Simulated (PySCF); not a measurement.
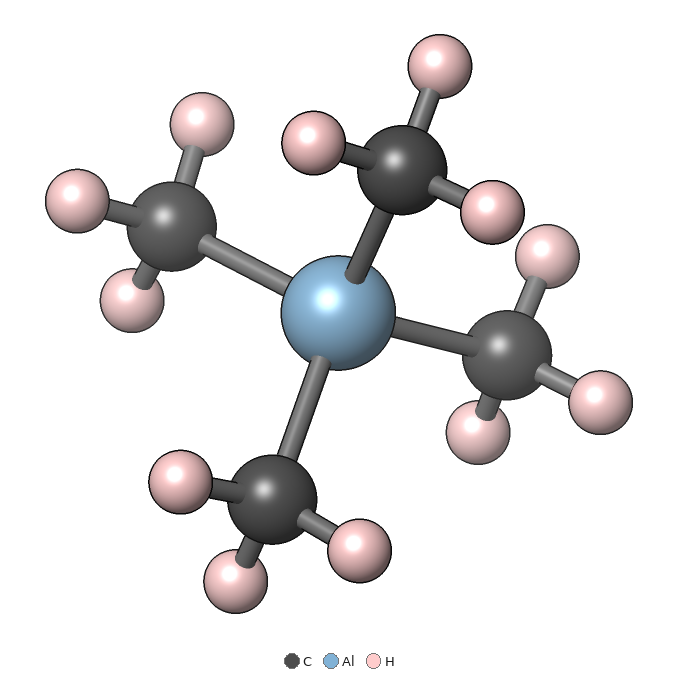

Rendered structure (ball-and-stick style). Every bond is drawn as one stick, whatever its order.

Charge −1, singlet. The computed structure is the end point of a PBE0-D3(BJ)/def2-SVP optimisation. No frequency run is at hand to confirm it as a minimum.

What does the picture show?

The species is C₄H₁₂Al⁻. SMILES: `[CH3][Al-]([CH3])([CH3])[CH3]`. The point group is Td. Coordination: 4 C tetrahedral; 1 Al tetrahedral.

The PBE0-D3(BJ)/def2-SVP geometry optimisation behind this (17 atoms in its input) needed 59 s of wall time on one thread (processor not recorded).
